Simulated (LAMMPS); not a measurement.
# Quenching a melt: 76SiO₂–24K₂O (mol %) glass

114 atoms are held at 4000 K as a melt and then, over the shaded 148 ps, cooled to 300 K at 25 K/ps at fixed volume, with the pair potential of Pedone and co-workers (2006) in LAMMPS; after 10 ps more at zero pressure the cell has 2.31 g/cm³. Dots are single snapshots, and so few atoms make the temperature jump about.

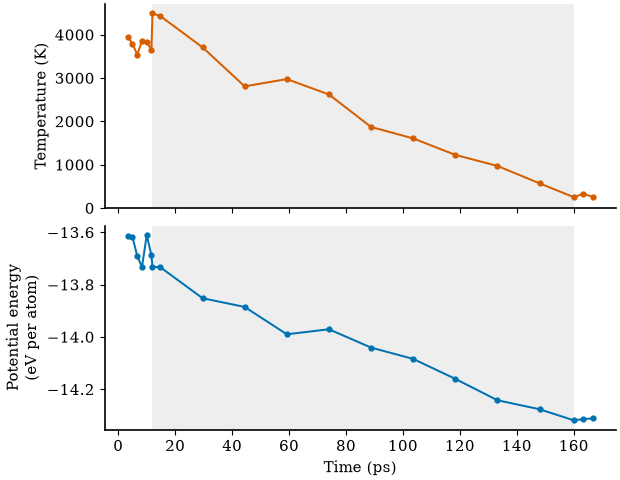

From the melt to the end the potential energy falls by 0.63 eV per atom. Atoms that swing about fixed places lose 3/2 k_B of it for each kelvin, 0.46 eV from the mean 3858 K of the melt to 293 K; the other 0.17 eV goes with the change of structure, and with the wider swings of a melt. 25 K/ps is 2.5 × 10¹³ K/s, far faster than a real melt is cooled.

Unless a measurement is named, the values are calculated.

The run (LAMMPS, preparing the cell, K18Si29O67, 114 atoms) took 41 s on 1 thread of Arm Neoverse V1, shared host.
